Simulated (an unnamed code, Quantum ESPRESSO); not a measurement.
# From contact to tunnelling: vacuum gaps between two Al(111) faces, part 4 of 5

How fast does transmission decay with width? The series: vacuum gaps between two Al(111) faces.

Quantum ESPRESSO 7.5; plane-wave DFT, PBE, GBRV ultrasoft pseudopotentials; cross-check by the unnamed code with PAW datasets.

So far. Step 11 (Transmission with pwcond.x, 6 Å): T goes from 0.0742 to 0.0131, a factor of 5.7. Step 12 (Cross-check with the unnamed code, 6 Å): the unnamed code finds T = 0.0112 against pwcond's 0.0131.

### 14. The open system, 7 Å

Level of this step: transmission by pwcond, lead and junction from one cell; plane-wave DFT, PBE, GBRV ultrasoft pseudopotentials (Quantum ESPRESSO).

Input file j4.cond.in:

```
&inputcond
  outdir = './out'
  prefixt = 'j4.scf'
  tran_file = 'j4.cond.dat'
  bdl = 2.4494897419
  bds = 16.3308119103
  ikind = 1
  ewind = 4.0
  epsproj = 1e-05
  nz1 = 7
  energy0 = 0.4
  denergy = -0.4
/
30
  0.00000000 0.00000000 0.00390625
  0.00000000 0.06250000 0.02343750
  0.00000000 0.12500000 0.02343750
  0.00000000 0.18750000 0.02343750
  0.00000000 0.25000000 0.02343750
  0.00000000 0.31250000 0.02343750
  0.00000000 0.37500000 0.02343750
  0.00000000 0.43750000 0.02343750
  0.00000000 0.50000000 0.01171875
  0.06250000 0.12500000 0.02343750
  0.06250000 0.18750000 0.04687500
  0.06250000 0.25000000 0.04687500
  0.06250000 0.31250000 0.04687500
  0.06250000 0.37500000 0.04687500
  0.06250000 0.43750000 0.04687500
  0.06250000 0.50000000 0.04687500
  0.12500000 0.25000000 0.02343750
  0.12500000 0.31250000 0.04687500
  0.12500000 0.37500000 0.04687500
  0.12500000 0.43750000 0.04687500
  0.12500000 0.50000000 0.04687500
  0.12500000 0.56250000 0.02343750
  0.18750000 0.37500000 0.02343750
  0.18750000 0.43750000 0.04687500
  0.18750000 0.50000000 0.04687500
  0.18750000 0.56250000 0.04687500
  0.25000000 0.50000000 0.02343750
  0.25000000 0.56250000 0.04687500
  0.25000000 0.62500000 0.02343750
  0.31250000 0.62500000 0.02343750
3
```

Run with:

```console
OMP_NUM_THREADS=1 mpirun -n 4 pwcond.x -in j4.cond.in > j4.cond.out
```

Numbers of over 12 decimals in the logs are rounded to 6 here.

The log of the run:

```text
[banner, memory and clock lines left out]
Program PWCOND v.7.5 starts
[citation notice left out]

[...]
./out/j4.scf.save/

     IMPORTANT: XC functional enforced from input :
     Exchange-correlation= PBE
                           (   1   4   3   4   0   0   0)
     Any further DFT definition will be discarded
     Please, verify this is what you really want

     Reading collected, re-writing distributed wavefunctions

===== INPUT FILE containing all the regions =====

     GEOMETRY:

     lattice parameter (alat)  =       5.3984  a.u.
[...]
Nchannels of the left tip =            0
 Right moving states:
   k1(2pi/a)   k2(2pi/a)   E-Ef (eV)
 Left moving states:
   k1(2pi/a)   k2(2pi/a)   E-Ef (eV)

 to transmit
          E-Ef(ev), T =    0.0000000   0.0000000
---  E-Ef =   -0.4000000  k =    0.3125000   0.6250000
---  ie =          3  ik =         30
 Nchannels of the left tip =            0
 Right moving states:
   k1(2pi/a)   k2(2pi/a)   E-Ef (eV)
 Left moving states:
   k1(2pi/a)   k2(2pi/a)   E-Ef (eV)

 to transmit
          E-Ef(ev), T =   -0.4000000   0.0000000
   T_tot     0.40000      0.58108E-02
   T_tot     0.00000      0.39125E-02
   T_tot    -0.40000      0.23833E-02

[...]
```

Read from the output:

* lead channels at the Fermi level, one spin: 1.363
* transmission at the Fermi level, one spin: 0.001956
* conductance: 0.001956 G₀

Per spin; mean over the k mesh across the current. Transmission, zone mean against energy, zero at the Fermi level:

```csv
energy (eV),"transmission, zone mean"
-0.400,0.00119
0.000,0.00196
0.400,0.00291
```

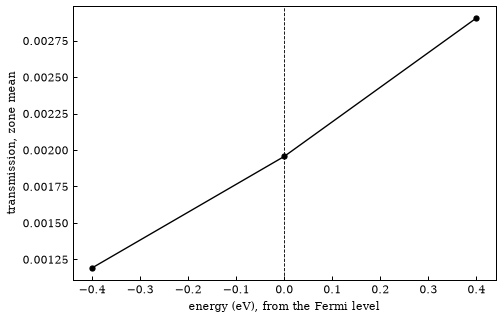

Transmission, zone mean, plotted against energy.

T goes from 0.0131 to 0.00196, a factor of 6.7.

### 15. Cross-check with the unnamed code, 7 Å

Level of this step: plane-wave DFT, PBE, unnamed-code PAW (unnamed code).

Input file input.yaml:

```yaml
crystal:
  lattice:
    - [2.856711396, 0.0, 0.0]
    - [1.428355698, 2.4739846402, 0.0]
    - [0.0, 0.0, 46.6524164879]
  atoms:
    - { symbol: Al, position: [0.0, 0.0, 0.0] }
    - { symbol: Al, position: [0.333333333, 0.333333333, 0.0499973048] }
    - { symbol: Al, position: [0.666666667, 0.666666667, 0.0999946096] }
    - { symbol: Al, position: [0.0, 0.0, 0.1499919144] }
    - { symbol: Al, position: [0.333333333, 0.333333333, 0.1999892193] }
    - { symbol: Al, position: [0.666666667, 0.666666667, 0.2499865241] }
    - { symbol: Al, position: [0.0, 0.0, 0.2999838289] }
    - { symbol: Al, position: [0.333333333, 0.333333333, 0.3499811337] }
    - { symbol: Al, position: [0.666666667, 0.666666667, 0.3999784385] }
    - { symbol: Al, position: [0.0, 0.0, 0.5500242567] }
    - { symbol: Al, position: [0.333333333, 0.333333333, 0.6000215615] }
    - { symbol: Al, position: [0.666666667, 0.666666667, 0.6500188663] }
    - { symbol: Al, position: [0.0, 0.0, 0.7000161711] }
    - { symbol: Al, position: [0.333333333, 0.333333333, 0.7500134759] }
    - { symbol: Al, position: [0.666666667, 0.666666667, 0.8000107807] }
    - { symbol: Al, position: [0.0, 0.0, 0.8500080856] }
    - { symbol: Al, position: [0.333333333, 0.333333333, 0.9000053904] }
    - { symbol: Al, position: [0.666666667, 0.666666667, 0.9500026952] }
kpoints:
  mp_grid: { grid: [10, 10, 1] }
hamiltonian:
  xc: pbe
scf:
  occupations: { method: fermi_dirac, width: 0.1 }
  convergence: { dr2_threshold: 1.0e-08 }
output:
  transmission: { leads: [[0, 3]], e_range: [-0.4, 0.4], de: 0.4, kmesh: [16, 16] }
  write_potential: true
  write_density: true
  volumetric_format: npy
  elf: true
```

Run with:

```console
dft run input.yaml --threads 4 --pin off --max-ram 8192MiB --backend cpu --events-out ev --progress --plain --runs-dir out
```

The log of the run:

```text
[...]
Crystal: 18 atoms, lattice volume = 329.714 Å³
Basis set: ecut = 420 eV, 6467 PW (Γ)
Bands: 45, of which v1, the nominal top of the filled ones, is band 27 counted from 1 (26 counted from 0)
Symmetry: 12 space group operations
[...]
k-points: 14 of 100
[...]
k-point 13: bands = [... 23 lower, 5.0039, 5.0461, 5.1846, 5.1948, 5.3489, 5.4066, 5.4076, 5.5590, ... 14 higher]
--- Transmission ---
  basis      : 61 plane waves across, 58 finite elements along
  points     : 30, standing for a mesh of 16 x 16
[...]
channels       : 1.316406e0 a spin
[...]
slowest decay  : 0.0644 /Å at (-0.3750, 0.3125)
  junction   : crystal 0 to crystal 0, -0.47 to 39.19 Å
    transmission   : 1.724668e-3 a spin
[...]
[key lines of the parts left out:]
SCF converged after 6 iterations
Free energy (F): -9674.376715 eV
Fermi energy:    6.847931 eV
```

Elapsed: 34 s, on 4 threads; peak memory 0.81 GiB.

Numbers from this step:

- free energy: -9674.3767 eV
- energy at zero smearing: -9674.2433 eV
- smearing term TS: 0.2668 eV
- Fermi energy: 6.848 eV
- transmission at the Fermi level, one spin: 0.001725
- lead channels at the Fermi level, one spin: 1.316
- step of the lead's Hamiltonian over a period: 12.5 meV

Per spin; mean over the k mesh across the current. The transmission, zone mean by energy, zero at the Fermi level:

```
energy (eV)  transmission, zone mean
     -0.400                  0.00110
      0.000                  0.00172
      0.400                  0.00286
```

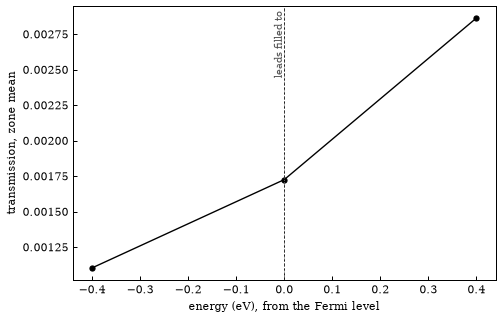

Transmission, zone mean, plotted against energy.

The unnamed code finds T = 0.00172 against pwcond's 0.00196.

### 16. Ground state, 8 Å

Level of this step: plane-wave DFT, PBE, GBRV ultrasoft pseudopotentials (Quantum ESPRESSO 7.5).

Input file j5.scf.in:

```
&control
  prefix = 'j5.scf'
  outdir = './out'
  pseudo_dir = './pseudo'
  calculation = 'scf'
  tprnfor = .true.
/
&system
  ibrav = 0
  nat = 18
  ntyp = 1
  ecutwfc = 40
  ecutrho = 200
  occupations = 'smearing'
  smearing = 'mv'
  degauss = 0.01
/
&electrons
  conv_thr = 1e-07
  mixing_beta = 0.25
  electron_maxstep = 120
  mixing_mode = 'local-TF'
/
ATOMIC_SPECIES
  Al  26.9815  al_pbe_v1.uspp.F.UPF
CELL_PARAMETERS angstrom
  2.85671139599365 0.00000000000000 0.00000000000000
  1.42835569799683 2.47398464021101 0.00000000000000
  0.00000000000000 0.00000000000000 47.65241648794350
ATOMIC_POSITIONS crystal
  Al  0.000000000000 0.000000000000 0.000000000000
  Al  0.333333333000 0.333333333000 0.048948096643
  Al  0.666666667000 0.666666667000 0.097896193286
  Al  0.000000000000 0.000000000000 0.146844289929
  Al  0.333333333000 0.333333333000 0.195792386572
  Al  0.666666667000 0.666666667000 0.244740483215
  Al  0.000000000000 0.000000000000 0.293688579858
  Al  0.333333333000 0.333333333000 0.342636676501
  Al  0.666666667000 0.666666667000 0.391584773144
  Al  0.000000000000 0.000000000000 0.559467130213
  Al  0.333333333000 0.333333333000 0.608415226856
  Al  0.666666667000 0.666666667000 0.657363323499
  Al  0.000000000000 0.000000000000 0.706311420142
  Al  0.333333333000 0.333333333000 0.755259516785
  Al  0.666666667000 0.666666667000 0.804207613428
  Al  0.000000000000 0.000000000000 0.853155710071
  Al  0.333333333000 0.333333333000 0.902103806714
  Al  0.666666667000 0.666666667000 0.951051903357
K_POINTS automatic
  10 10 1 0 0 0
```

Run with:

```console
OMP_NUM_THREADS=1 mpirun -n 4 pw.x -nk 4 -in j5.scf.in > j5.scf.out
```

The log of the run:

```text
[banner, memory and clock lines left out]
Program PWSCF v.7.5 starts
[...]
Message from routine setup:
[...]
number of electrons       =        54.00
     number of Kohn-Sham states=           32
     kinetic-energy cutoff     =      40.0000  Ry
     charge density cutoff     =     200.0000  Ry
[...]
number of k points=    14  Marzari-Vanderbilt smearing, width (Ry)=  0.0100
[...]
Dense  grid:   108201 G-vectors     FFT dimensions: (  25,  25, 405)
[...]
Starting wfcs are   72 randomized atomic wfcs
[...]
estimated scf accuracy    <       1.63255062 Ry
[...]
negative rho (up, down):  7.190E-03 0.000E+00
[...]
estimated scf accuracy    <       1.30021392 Ry
[...]
negative rho (up, down):  3.029E-05 0.000E+00
[...]
estimated scf accuracy    <       0.04874743 Ry
[...]
estimated scf accuracy    <       0.27398720 Ry
[...]
estimated scf accuracy    <       0.06109945 Ry
[...]
negative rho (up, down):  2.738E-04 0.000E+00
[...]
estimated scf accuracy    <       0.01499488 Ry
[...]
negative rho (up, down):  2.618E-04 0.000E+00
[...]
estimated scf accuracy    <       0.17286341 Ry
[...]
negative rho (up, down):  1.325E-05 0.000E+00
[...]
estimated scf accuracy    <       0.16118816 Ry
[...]
estimated scf accuracy    <       0.08156807 Ry
[...]
estimated scf accuracy    <       0.00477626 Ry
[...]
estimated scf accuracy    <       0.00278575 Ry
[...]
estimated scf accuracy    <       0.00126839 Ry
[...]
negative rho (up, down):  1.902E-06 0.000E+00
[...]
estimated scf accuracy    <       0.00065512 Ry
[...]
negative rho (up, down):  3.198E-07 0.000E+00
[...]
estimated scf accuracy    <       0.00103186 Ry
[...]
negative rho (up, down):  1.835E-07 0.000E+00
[...]
estimated scf accuracy    <       0.00011262 Ry
[...]
estimated scf accuracy    <       0.00123652 Ry
[...]
negative rho (up, down):  3.989E-07 0.000E+00
[...]
estimated scf accuracy    <       0.00475950 Ry
[...]
estimated scf accuracy    <       0.00268270 Ry
[...]
negative rho (up, down):  8.037E-08 0.000E+00
[...]
estimated scf accuracy    <       0.00318193 Ry
[...]
estimated scf accuracy    <       0.00180053 Ry
[...]
negative rho (up, down):  1.060E-06 0.000E+00
[...]
estimated scf accuracy    <       0.00236753 Ry
[...]
negative rho (up, down):  7.442E-07 0.000E+00
[...]
estimated scf accuracy    <       0.00084284 Ry
[...]
estimated scf accuracy    <       0.00064597 Ry
[...]
estimated scf accuracy    <       0.01199219 Ry
[...]
estimated scf accuracy    <       0.00025706 Ry
[...]
estimated scf accuracy    <       0.00004018 Ry
[...]
estimated scf accuracy    <       0.00006126 Ry
[...]
estimated scf accuracy    <       0.00003983 Ry
[...]
estimated scf accuracy    <       0.00001148 Ry
[...]
estimated scf accuracy    <       0.00004687 Ry
[...]
estimated scf accuracy    <       0.00000155 Ry
[...]
estimated scf accuracy    <       0.00000047 Ry
[...]
estimated scf accuracy    <       0.00000140 Ry
[...]
estimated scf accuracy    <       0.00000681 Ry
[...]
estimated scf accuracy    <       0.00000101 Ry
[...]
estimated scf accuracy    <       0.00000034 Ry
[...]
estimated scf accuracy    <       0.00000047 Ry
[...]
estimated scf accuracy    <       0.00000057 Ry
[...]
estimated scf accuracy    <       0.00000027 Ry
[...]
estimated scf accuracy    <       0.00000034 Ry
[...]
estimated scf accuracy    <       0.00000166 Ry
[...]
estimated scf accuracy    <       0.00000610 Ry
[...]
estimated scf accuracy    <       0.00000463 Ry
[...]
estimated scf accuracy    <       0.00000109 Ry
[...]
the Fermi energy is     6.6886 ev
!    total energy              =    -120.65672397 Ry
     estimated scf accuracy    <       0.00000008 Ry
     smearing contrib. (-TS)   =      -0.00078276 Ry
     internal energy E=F+TS    =    -120.65594120 Ry
[...]
one-electron contribution =    -256.26171791 Ry
     hartree contribution      =     152.34763845 Ry
     xc contribution           =     -77.12157133 Ry
     ewald contribution        =      60.37970957 Ry
     convergence has been achieved in  45 iterations
[...]
Total force =     0.007550     Total SCF correction =     0.000555
[...]
```

Read from the output:

| Property | Result |
| --- | --- |
| free energy | -1641.6184 eV |
| Fermi energy | 6.689 eV |

### 17. The open system, 8 Å

j5.cond.in is the input of step 14 with these lines changed:

```diff
@@ -2,6 +2,6 @@
   outdir = './out'
-  prefixt = 'j4.scf'
-  tran_file = 'j4.cond.dat'
+  prefixt = 'j5.scf'
+  tran_file = 'j5.cond.dat'
   bdl = 2.4494897419
-  bds = 16.3308119103
+  bds = 16.6808647723
   ikind = 1
```

Run with:

```console
OMP_NUM_THREADS=1 mpirun -n 4 pwcond.x -in j5.cond.in > j5.cond.out
```

The log of the run:

```text
[banner, memory and clock lines left out]
Program PWCOND v.7.5 starts
[citation notice left out]

[...]
./out/j5.scf.save/

     IMPORTANT: XC functional enforced from input :
     Exchange-correlation= PBE
                           (   1   4   3   4   0   0   0)
     Any further DFT definition will be discarded
     Please, verify this is what you really want

     Reading collected, re-writing distributed wavefunctions

===== INPUT FILE containing all the regions =====

     GEOMETRY:

     lattice parameter (alat)  =       5.3984  a.u.
[...]
Nchannels of the left tip =            0
 Right moving states:
   k1(2pi/a)   k2(2pi/a)   E-Ef (eV)
 Left moving states:
   k1(2pi/a)   k2(2pi/a)   E-Ef (eV)

 to transmit
          E-Ef(ev), T =    0.0000000   0.0000000
---  E-Ef =   -0.4000000  k =    0.3125000   0.6250000
---  ie =          3  ik =         30
 Nchannels of the left tip =            0
 Right moving states:
   k1(2pi/a)   k2(2pi/a)   E-Ef (eV)
 Left moving states:
   k1(2pi/a)   k2(2pi/a)   E-Ef (eV)

 to transmit
          E-Ef(ev), T =   -0.4000000   0.0000000
   T_tot     0.40000      0.10045E-02
   T_tot     0.00000      0.58423E-03
   T_tot    -0.40000      0.32412E-03

[...]
```

This step gave:

- lead channels at the Fermi level, one spin: 1.363
- transmission at the Fermi level, one spin: 2.92e-4
- conductance: 2.92e-4 G₀

Per spin; mean over the k mesh across the current. The transmission, zone mean by energy, zero at the Fermi level:

```csv
energy (eV),"transmission, zone mean"
-0.400,1.6e-4
0.000,2.9e-4
0.400,5.0e-4
```

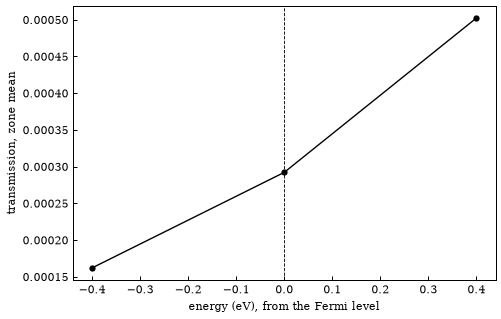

Transmission, zone mean, plotted against energy.

T goes from 0.00196 to 2.9e-4, a factor of 6.7.

### 18. Cross-check with the unnamed code, 8 Å

Level of this step: plane-wave DFT, PBE, unnamed-code PAW (unnamed code).

Input file input.yaml:

```yaml
crystal:
  lattice:
    - [2.856711396, 0.0, 0.0]
    - [1.428355698, 2.4739846402, 0.0]
    - [0.0, 0.0, 47.6524164879]
  atoms:
    - { symbol: Al, position: [0.0, 0.0, 0.0] }
    - { symbol: Al, position: [0.333333333, 0.333333333, 0.0489480966] }
    - { symbol: Al, position: [0.666666667, 0.666666667, 0.0978961933] }
    - { symbol: Al, position: [0.0, 0.0, 0.1468442899] }
    - { symbol: Al, position: [0.333333333, 0.333333333, 0.1957923866] }
    - { symbol: Al, position: [0.666666667, 0.666666667, 0.2447404832] }
    - { symbol: Al, position: [0.0, 0.0, 0.2936885799] }
    - { symbol: Al, position: [0.333333333, 0.333333333, 0.3426366765] }
    - { symbol: Al, position: [0.666666667, 0.666666667, 0.3915847731] }
    - { symbol: Al, position: [0.0, 0.0, 0.5594671302] }
    - { symbol: Al, position: [0.333333333, 0.333333333, 0.6084152269] }
    - { symbol: Al, position: [0.666666667, 0.666666667, 0.6573633235] }
    - { symbol: Al, position: [0.0, 0.0, 0.7063114201] }
    - { symbol: Al, position: [0.333333333, 0.333333333, 0.7552595168] }
    - { symbol: Al, position: [0.666666667, 0.666666667, 0.8042076134] }
    - { symbol: Al, position: [0.0, 0.0, 0.8531557101] }
    - { symbol: Al, position: [0.333333333, 0.333333333, 0.9021038067] }
    - { symbol: Al, position: [0.666666667, 0.666666667, 0.9510519034] }
kpoints:
  mp_grid: { grid: [10, 10, 1] }
hamiltonian:
  xc: pbe
scf:
  occupations: { method: fermi_dirac, width: 0.1 }
  convergence: { dr2_threshold: 1.0e-08 }
output:
  transmission: { leads: [[0, 3]], e_range: [-0.4, 0.4], de: 0.4, kmesh: [16, 16] }
  write_potential: true
  write_density: true
  volumetric_format: npy
  elf: true
```

Run with:

```console
dft run input.yaml --threads 4 --pin off --max-ram 8192MiB --backend cpu --events-out ev --progress --plain --runs-dir out
```

The log of the run:

```text
[...]
Crystal: 18 atoms, lattice volume = 336.782 Å³
Basis set: ecut = 420 eV, 6615 PW (Γ)
Bands: 45, of which v1, the nominal top of the filled ones, is band 27 counted from 1 (26 counted from 0)
Symmetry: 12 space group operations
[...]
k-points: 14 of 100
[...]
k-point 13: bands = [... 23 lower, 4.7757, 4.8180, 4.9565, 4.9666, 5.1206, 5.1784, 5.1794, 5.3308, ... 14 higher]
--- Transmission ---
  basis      : 61 plane waves across, 60 finite elements along
  points     : 30, standing for a mesh of 16 x 16
[...]
channels       : 1.316406e0 a spin
[...]
slowest decay  : 0.0645 /Å at (-0.3750, 0.3125)
  junction   : crystal 0 to crystal 0, -0.47 to 40.19 Å
    transmission   : 2.547411e-4 a spin
[...]
[key lines of the parts left out:]
SCF converged after 6 iterations
Free energy (F): -9674.376536 eV
Fermi energy:    6.619411 eV
```

The job ended after 24 s (4 threads; peak memory 0.81 GiB).

Numbers from this step:

```
free energy                                : -9674.3765 eV
smearing term TS                           : 0.2664 eV
Fermi energy                               : 6.619 eV
transmission at the Fermi level, one spin  : 2.55e-4
lead channels at the Fermi level, one spin : 1.316
```

Per spin; mean over the k mesh across the current. Transmission, zone mean against energy, zero at the Fermi level:

| energy (eV) | transmission, zone mean |
| --- | --- |
| -0.400 | 1.4e-4 |
| 0.000 | 2.5e-4 |
| 0.400 | 4.7e-4 |

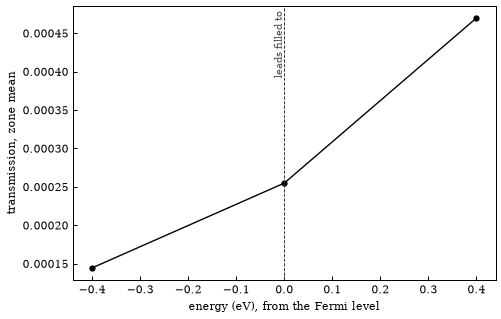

Transmission, zone mean, plotted against energy.

The unnamed code finds T = 2.5e-4 against pwcond's 2.9e-4.

(Part 4 of 5 ends here.)

[Logs are printed without paths, hosts, clocks, repeated set-up lines and the standing remarks that a program may print on its own settings, such as how far it seeks lower states.]

[Hosts, paths, dates, database ids (printed as entryN), source tags and the programs' standing remarks are cut or masked in the printed files.]

[Maps of the electrostatic potential energy from the unnamed code leave out the sawtooth potential of an applied field or a dipole correction, so their vacuum need not be flat; planar profiles and work functions include it.]
